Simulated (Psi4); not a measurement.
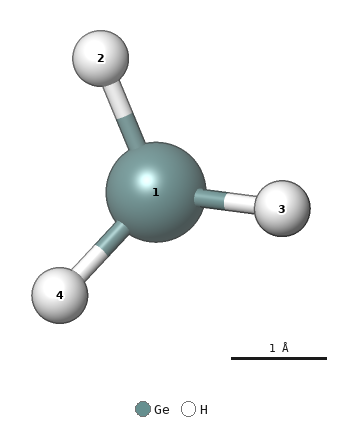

Figure 1. The structure as given in the input (ball-and-stick view, seen at a tilt; atoms are numbered from 1 in the order of the input). Sticks mark near contacts. Bond lengths as drawn: Ge–H 1.54 Å.

# GeH3: excited-state calculation

System: GeH3, multiplicity 2, SMILES [GeH3].
Method: TDHF/def2-SVP, UHF, ZORA (Psi4 1.11).

The geometry comes from this level: PBE0-D4/def2-TZVP.

Input (job.inp)
```python
memory 1600 mb

molecule {
  0 2
  Ge     0.214600    -0.125900    -0.249400
  H      1.055000     0.109600     1.018300
  H     -0.882800    -1.175900    -0.000100
  H     -0.386800     1.192200    -0.768800
  symmetry c1
  no_reorient
  no_com
}

set globals {
  basis def2-SVP
  reference uhf
  scf_type mem_df
  save_jk true
  relativistic zora
}

from psi4.driver.procrouting.response.scf_response import tdscf_excitations
result, w = energy('hf', return_wfn=True)
states = tdscf_excitations(w, states=4, tda=False)
```

Command:
```bash
psi4 job.inp job.out -n 1
```

Log
```
Psi4 1.11 release

Relativistic analytic gradients are not implemented yet, re-routing to finite differences.

   => Loading Basis Set <=

    Name: DEF2-SVP
    Role: ORBITAL
    Keyword: BASIS

         ---------------------------------------------------------
                                   SCF
                              UHF Reference
                        1 Threads,   1525 MiB Core
         ---------------------------------------------------------

  ==> Geometry <==

    Molecular point group: c1
    Full point group: C1

    Geometry (in Angstrom), charge = 0, multiplicity = 2:

       Center              X                  Y                   Z               Mass
    ------------   -----------------  -----------------  -----------------  -----------------
         GE           0.214600000000    -0.125900000000    -0.249400000000    73.921177761000
         H            1.055000000000     0.109600000000     1.018300000000     1.007825032230
         H           -0.882800000000    -1.175900000000    -0.000100000000     1.007825032230
         H           -0.386800000000     1.192200000000    -0.768800000000     1.007825032230

  Running in c1 symmetry.

  Rotational constants: A =      2.59543  B =      1.35260  C =      1.35258 [cm^-1]
  Rotational constants: A =  77809.04514  B =  40549.99920  C =  40549.46673 [MHz]
  Nuclear repulsion =   33.632092845179443

  Charge       = 0
  Multiplicity = 2
  Electrons    = 35
  Nalpha       = 18
  Nbeta        = 17

  ==> Algorithm <==

  SCF Algorithm Type is MEM_DF.
  DIIS enabled.
  MOM disabled.
  Fractional occupation disabled.
  Guess Type is SAD.
  Energy threshold   = 1.00e-06
  Density threshold  = 1.00e-06
  Integral threshold = 1.00e-12

  ==> Primary Basis <==

  Basis Set: DEF2-SVP
    Blend: DEF2-SVP
    Number of shells: 21
    Number of basis functions: 47
    Number of Cartesian functions: 50
    Spherical Harmonics?: true
    Max angular momentum: 2

   => Loading Basis Set <=

    Name: (DEF2-SVP AUX)
    Role: JKFIT
    Keyword: DF_BASIS_SCF

  ==> Integral Setup <==

  DFHelper Memory: AOs need 0.007 GiB; user supplied 1.118 GiB.
  SCF_SUBTYPE=INCORE selected. In-core MEM_DF algorithm will be used.
  Using in-core AOs.

  ==> MemDFJK: Density-Fitted J/K Matrices <==

    J tasked:                   Yes
    K tasked:                   Yes
    wK tasked:                   No
    Memory [MiB]:              1144
    Algorithm:                 Core
    Schwarz Cutoff:           1E-12
    Mask sparsity (%):       0.0000
    Fitting Condition:        1E-10

   => Auxiliary Basis Set <=

  Basis Set: (DEF2-SVP AUX)
    Blend: DEF2-UNIVERSAL-JKFIT
    Number of shells: 78
    Number of basis functions: 320
    Number of Cartesian functions: 431
    Spherical Harmonics?: true
    Max angular momentum: 5

 OEINTS: Using relativistic (ZORA) kinetic integrals.

        ____  ____  ___  ___
       /_  / / __ \/ _ \/ _ |
        / /_/ /_/ / , _/ __ |
       /___/\____/_/|_/_/ |_|
      ========================

  ==> ZORA Details <==
    Total number of grid points: 968123
    Total number of batches: 6371
    Using 1 thread(s)

  Minimum eigenvalue in the overlap matrix is 2.1662928808E-02.
  Reciprocal condition number of the overlap matrix is 5.7551756577E-03.
    Using symmetric orthogonalization.

  ==> Pre-Iterations <==

  SCF Guess: Superposition of Atomic Densities via on-the-fly atomic UHF (no occupation information).

   -------------------------
    Irrep   Nso     Nmo
   -------------------------
     A         47      47
   -------------------------
    Total      47      47
   -------------------------

  ==> Iterations <==

                           Total Energy        Delta E     RMS |[F,P]|

   @DF-UHF iter SAD: -2103.63068917666351   -2.10363e+03   0.00000e+00
   @DF-UHF iter   1: -2106.79297622225567   -3.16229e+00   4.38335e-02 DIIS/ADIIS
   @DF-UHF iter   2: -2107.40748714487245   -6.14511e-01   3.49936e-02 DIIS/ADIIS
   @DF-UHF iter   3: -2107.85070382567073   -4.43217e-01   4.04403e-03 DIIS/ADIIS
   @DF-UHF iter   4: -2107.85847391762536   -7.77009e-03   2.95551e-04 DIIS/ADIIS
   @DF-UHF iter   5: -2107.85874244534307   -2.68528e-04   8.66037e-05 DIIS
   @DF-UHF iter   6: -2107.85878620378435   -4.37584e-05   2.44056e-05 DIIS
   @DF-UHF iter   7: -2107.85878984710143   -3.64332e-06   8.44981e-06 DIIS
   @DF-UHF iter   8: -2107.85879024322003   -3.96119e-07   3.08987e-06 DIIS
   @DF-UHF iter   9: -2107.85879030370324   -6.04832e-08   1.19777e-06 DIIS
   @DF-UHF iter  10: -2107.85879031399190   -1.02887e-08   2.44626e-07 DIIS
  Energy and wave function converged.

  ==> Post-Iterations <==

   @Spin Contamination Metric:   3.886598782E-03
   @S^2 Expected:                7.500000000E-01
   @S^2 Observed:                7.538865988E-01
   @S   Expected:                5.000000000E-01
   @S   Observed:                5.000000000E-01

    Orbital Energies [Eh]
    ---------------------

    Alpha Occupied:

       1A   -416.313844     2A    -53.627280     3A    -46.879938
       4A    -46.877092     5A    -46.877092     6A     -7.387844
       7A     -5.243312     8A     -5.236254     9A     -5.236254
      10A     -1.621558    11A     -1.620959    12A     -1.620959
      13A     -1.616987    14A     -1.616987    15A     -0.744146
      16A     -0.478606    17A     -0.478602    18A     -0.329144

    Alpha Virtual:

      19A      0.164403    20A      0.164404    21A      0.181100
      22A      0.261636    23A      0.430870    24A      0.430873
      25A      0.465237    26A      0.522547    27A      0.522548
      28A      0.630996    29A      0.637988    30A      0.637989
      31A      0.804621    32A      1.101868    33A      1.101891
      34A      1.623166    35A      1.737566    36A      1.737568
      37A      1.858902    38A      2.004588    39A      2.004603
      40A      2.116282    41A      2.188704    42A      2.188713
      43A      2.763783    44A      2.763784    45A      2.851376
      46A      3.074757    47A      3.074797

    Beta Occupied:

       1A   -416.311597     2A    -53.626435     3A    -46.877019
       4A    -46.877019     5A    -46.876599     6A     -7.383088
       7A     -5.235600     8A     -5.235599     9A     -5.231828
      10A     -1.619334    11A     -1.619334    12A     -1.617303
      13A     -1.615566    14A     -1.615566    15A     -0.693254
      16A     -0.467416    17A     -0.467412

    Beta Virtual:

      18A      0.040523    19A      0.188435    20A      0.188436
      21A      0.196799    22A      0.286664    23A      0.436099
      24A      0.436102    25A      0.536087    26A      0.561623
      27A      0.561624    28A      0.659911    29A      0.659912
      30A      0.671450    31A      0.824767    32A      1.112999
      33A      1.113023    34A      1.625199    35A      1.746070
      36A      1.746073    37A      1.863851    38A      2.009868
      39A      2.009882    40A      2.121176    41A      2.196343
      42A      2.196352    43A      2.777780    44A      2.777781
      45A      2.871654    46A      3.081212    47A      3.081252

    Final Occupation by Irrep:
              A
    DOCC [    17 ]
    SOCC [     1 ]
    NA   [    18 ]
    NB   [    17 ]

  @DF-UHF Final Energy: -2107.85879031399190

   => Energetics <=

    Nuclear Repulsion Energy =             33.6320928451794430
    One-Electron Energy =               -2995.8049351524859958
    Two-Electron Energy =                 854.3140519933147061
    Total Energy =                      -2107.8587903139914488

  UHF NO Occupations:
  HONO-2 :   16  A 1.9998325
  HONO-1 :   17  A 1.9984237
  HONO-0 :   18  A 1.0000000
  LUNO+0 :   19  A 0.0015763
  LUNO+1 :   20  A 0.0001675
  LUNO+2 :   21  A 0.0001674
  LUNO+3 :   22  A 0.0000121

Computation Completed

Properties will be evaluated at   0.000000,   0.000000,   0.000000 [a0]

Properties computed using the SCF density matrix

 Multipole Moments:

 ------------------------------------------------------------------------------------
     Multipole            Electronic (a.u.)      Nuclear  (a.u.)        Total (a.u.)
 ------------------------------------------------------------------------------------

 L = 1.  Multiply by 2.5417464519 to convert [e a0] to [Debye]
 Dipole X            :        -12.5404974           12.5715920            0.0310946
 Dipole Y            :          7.3571924           -7.3754121           -0.0182197
 Dipole Z            :         14.5741164          -14.6102286           -0.0361121
 Magnitude           :                                                    0.0510188

 ------------------------------------------------------------------------------------

	total time  =          5 seconds =       0.08 minutes

******************************************************************************************
**********                               WARNING                                **********
**********       The names of excited state variables changed between 1.5       **********
**********     and 1.6. For a quick solution, remove the symmetry specifier     **********
**********   from the variable name. For full details, see 'Notes on Psivars'   **********
**********                        in the documentation.                         **********
******************************************************************************************

         ---------------------------------------------------------
                         TDSCF excitation energies
         ---------------------------------------------------------

  ==> Options <==

     Residual threshold  : 1.0000e-04
     Initial guess       : denominators
     Reference           : UHF
     Solver type         : RPA (Hamiltonian)

  ==> Requested Excitations <==

      4 singlet states with A symmetry

  ==> Seeking the lowest 4 singlet states with A symmetry

                        Generalized Hamiltonian Solver

  ==> Options <==

    Max number of iterations        = 60
    Eigenvector tolerance           = 1.0000e-04
    Max number of expansion vectors = 800

  => Iterations <=
                              Max[D[value]]     Max[|R|]   # vectors
  HamiltonianSolver iter   1:   2.49253e-01  1.80644e-01     16
  HamiltonianSolver iter   2:   1.63271e-02  5.44901e-02     24
  HamiltonianSolver iter   3:   1.22333e-03  2.89438e-02     32
  HamiltonianSolver iter   4:   2.09720e-04  7.37415e-03     40
  HamiltonianSolver iter   5:   7.03584e-06  1.34663e-03     48
  HamiltonianSolver iter   6:   1.90505e-07  2.61113e-04     56
  HamiltonianSolver iter   7:   4.79123e-09  5.95950e-05     64      Converged

******************************************************************************************
**********                               WARNING                                **********
**********  Length-gauge rotatory strengths are **NOT** gauge-origin invariant  **********
******************************************************************************************

                                    Excitation Energy         Total Energy        Oscillator Strength             Rotatory Strength
     #   Sym: GS->ES (Trans)        au              eV              au          au (length)    au (velocity)    au (length)    au (velocity)
    ---- -------------------- --------------- --------------- --------------- --------------- --------------- --------------- ---------------
     1        A->A (1 A)       0.22558         6.13837        -2107.63321      0.0099          0.0107         -0.0000         -0.0000
     2        A->A (1 A)       0.22558         6.13845        -2107.63321      0.0099          0.0107          0.0000          0.0000
     3        A->A (1 A)       0.23554         6.40938        -2107.62325      0.0545          0.0462         -0.0000         -0.0000
     4        A->A (1 A)       0.23554         6.40943        -2107.62325      0.0545          0.0462          0.0000          0.0000

Contributing excitations and de-excitations
Only contributions with abs(coeff) > 1.00e-01 will be printed:

Excited State    1 (1 A):   0.22558 au   201.98 nm f = 0.0099
Alpha orbitals:
  Sums of squares: Xssq =  6.586003e-02; Yssq =  3.979526e-03; Xssq - Yssq =  6.188050e-02
     17a (a) ->  21a (a)    0.119979 ( 1.439%)
     18a (a) ->  19a (a)    0.163881 ( 2.686%)
Beta orbitals:
  Sums of squares: Xssq =  9.400907e-01; Yssq =  1.971188e-03; Xssq - Yssq =  9.381195e-01
     17a (b) ->  18a (b)   -0.946765 (89.636%)

Excited State    2 (1 A):   0.22558 au   201.98 nm f = 0.0099
Alpha orbitals:
  Sums of squares: Xssq =  6.588179e-02; Yssq =  3.978668e-03; Xssq - Yssq =  6.190313e-02
     16a (a) ->  21a (a)    0.120000 ( 1.440%)
     18a (a) ->  20a (a)    0.163982 ( 2.689%)
Beta orbitals:
  Sums of squares: Xssq =  9.400675e-01; Yssq =  1.970580e-03; Xssq - Yssq =  9.380969e-01
     16a (b) ->  18a (b)   -0.946757 (89.635%)

Excited State    3 (1 A):   0.23554 au   193.44 nm f = 0.0545
Alpha orbitals:
  Sums of squares: Xssq =  9.499239e-01; Yssq =  2.449834e-03; Xssq - Yssq =  9.474740e-01
     18a (a) ->  19a (a)   -0.961623 (92.472%)
     18a (a) ->  29a (a)   -0.114561 ( 1.312%)
Beta orbitals:
  Sums of squares: Xssq =  5.514737e-02; Yssq =  2.621390e-03; Xssq - Yssq =  5.252598e-02
     17a (b) ->  18a (b)   -0.127809 ( 1.634%)
     17a (b) ->  21a (b)   -0.135618 ( 1.839%)

Excited State    4 (1 A):   0.23554 au   193.44 nm f = 0.0545
Alpha orbitals:
  Sums of squares: Xssq =  9.498988e-01; Yssq =  2.449870e-03; Xssq - Yssq =  9.474490e-01
     18a (a) ->  20a (a)   -0.961610 (92.469%)
     18a (a) ->  30a (a)   -0.114558 ( 1.312%)
Beta orbitals:
  Sums of squares: Xssq =  5.517216e-02; Yssq =  2.621140e-03; Xssq - Yssq =  5.255102e-02
     16a (b) ->  18a (b)   -0.127919 ( 1.636%)
     16a (b) ->  21a (b)   -0.135701 ( 1.841%)

******************************************************************************************
**********                               WARNING                                **********
**********       The names of excited state variables changed between 1.5       **********
**********     and 1.6. For a quick solution, remove the symmetry specifier     **********
**********   from the variable name. For full details, see 'Notes on Psivars'   **********
**********                        in the documentation.                         **********
******************************************************************************************

    Psi4 run time: 0:00:05.70
```

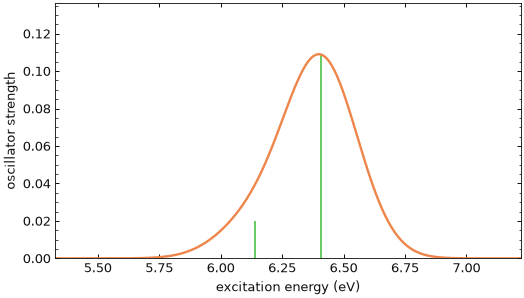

Figure 2. Computed excitations as sticks (degenerate states added up, dark ones marked on the axis), with a Gaussian envelope of 0.35 eV full width at half maximum, scaled to the tallest. Of the 4 states the lowest lies at 6.14 eV (f = 0.010); the strongest line is at 6.41 eV, or 193 nm (f = 0.109, summed over 2 states that lie within 0.004 eV).

Results in brief

```csv
quantity,value
outcome,converged
total energy,−2107.858790 hartree
basis functions,47
⟨S²⟩,0.754
dipole moment,0.13 D
lowest excitation,6.14 eV
hardware,"1 thread of AMD EPYC (Zen 5), 192 GiB of memory available, shared host"
wall time,7.2 s
peak memory,0.32 GiB
```
